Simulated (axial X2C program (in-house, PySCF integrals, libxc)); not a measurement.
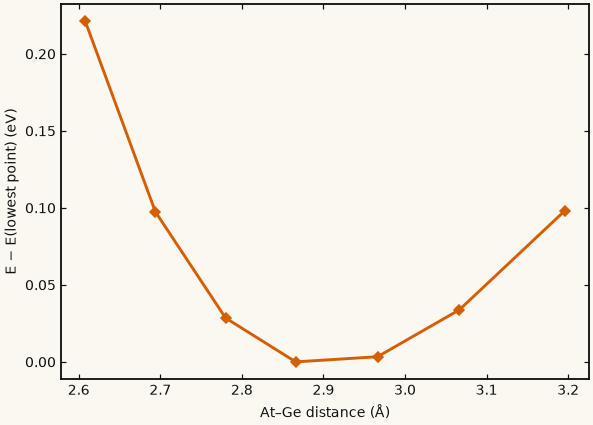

**Figure 1.** Energy at 7 bond lengths, for one set of occupations held fixed; the line joins the points. A polynomial of degree 5 through 7 points gives rₑ = 2.905 Å, ωₑ = 130.2 cm⁻¹, ωₑxₑ = 0.49 cm⁻¹ and Bₑ = 0.03655 cm⁻¹. The minimum lies 1.36 eV below At⁻ + Ge, each computed as one determinant at the same level.

Relativistic diatomic calculation, with input and output: AtGe⁻

System: AtGe⁻, single determinant with M_S = 1 and |Λ| = 0.
Method: BLYP, spin-free X2C-1e, At dyall-acv3z, Ge dyall-acv3z (cores contracted) (axial X2C program (in-house, PySCF integrals, libxc)).

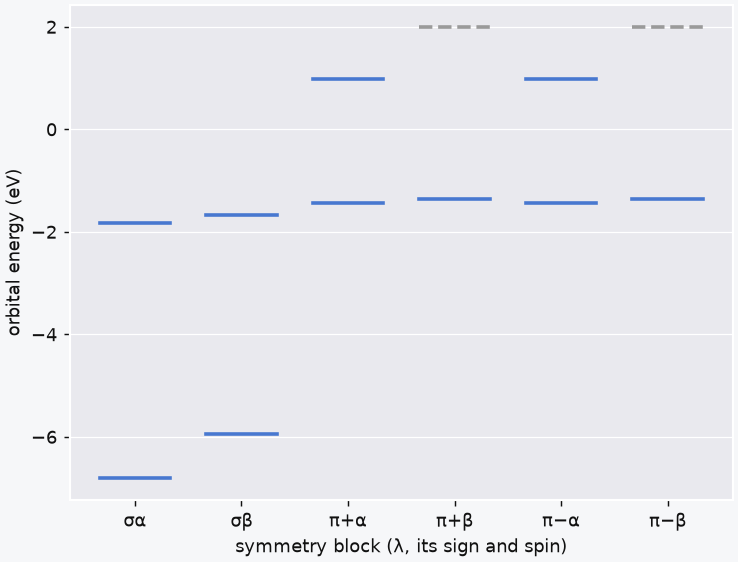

**Figure 2.** Orbital energies near the frontier at 2.87 Å, filled (solid) and empty (dashed); a label such as π−α means λ = −1 and α spin. The highest filled orbital (π−α; 81 % Ge p, 8 % At d) lies at 0.97 eV, the lowest empty one (π−β; 83 % Ge p, 9 % At d) at 1.99 eV. A filled level above zero is held only by the finite basis .

These pictures come from the run below.

The input:
```
{"zs": [85, 32], "q": -1, "bas": ["dyall-acv3z", "dyall-acv3z"], "levels": ["PBE0", "HF", "BLYP"], "cc": true, "r0": 2.68, "thr": -1.0, "nmax": 90, "npts": 10, "nst": 2, "ntry": 6}
```

The line is the task of a batch: nuclear charges, charge, bases, the levels to run, a first guess of the distance and further settings. This report covers BLYP without spin-orbit coupling. The log is that of the reference distance 2.866 Å.

The run was one of a batch that the task file lists, launched with:
```bash
python <driver script> task.json out
```

The program's output:
```
spin-free X2C-1e  BLYP
basis functions 288  fitting functions 1594  grid points 5804
iter        total energy     max residual
   1     -24974.216604100     2.51e-01
   2     -24974.226843983     1.04e-02
   3     -24974.224303134     1.55e-02
   4     -24974.228224983     1.43e-03
   5     -24974.228102639     1.59e-03
   6     -24974.228287158     2.76e-04
   7     -24974.228287843     5.09e-05
   8     -24974.228287911     1.39e-05
   9     -24974.228287920     6.69e-06
  10     -24974.228287922     1.24e-06
converged
one-electron -35168.53743241  Coulomb 10195.02159200  exact exchange 0.00000000  xc functional -502.93227085  nuclear repulsion 502.21982334
```

The points of the curve:

```tsv
R (Å)	E (hartree)	dipole (D; origin at the first atom, positive when the second is positive)	highest filled (eV)	lowest empty (eV)
2.608	−24974.220162	−7.95	1.24	2.17
2.694	−24974.224705	−7.78	1.15	2.11
2.780	−24974.227239	−7.62	1.06	2.05
2.866	−24974.228288	−7.46	0.97	1.99
2.966	−24974.228165	−7.28	0.87	1.91
3.067	−24974.227046	−7.10	0.77	1.76
3.196	−24974.224687	−6.89	0.64	1.54
```

Key numbers:

| quantity | value |
| --- | --- |
| outcome | converged; a filled level lies above zero |
| bond length rₑ | 2.905 Å |
| ωₑ | 130.2 cm⁻¹ |
| energy at the minimum | −24974.22839 hartree |
| depth below the fragments | 1.36 eV |
| largest ⟨S²⟩ along the curve | 2.00 |
| hardware | 1 thread of Arm Neoverse V1, 24 GiB of memory available, shared host |
| wall time | 3.7 s |

Remarks:

The highest filled level (BLYP, up to 1.24 eV) lies above zero. That is common for anions, where the functional's self-interaction leaves the outer electrons unbound; only the finite basis holds them, so such levels depend on it. Limits: 7 of the 10 points asked for were kept.
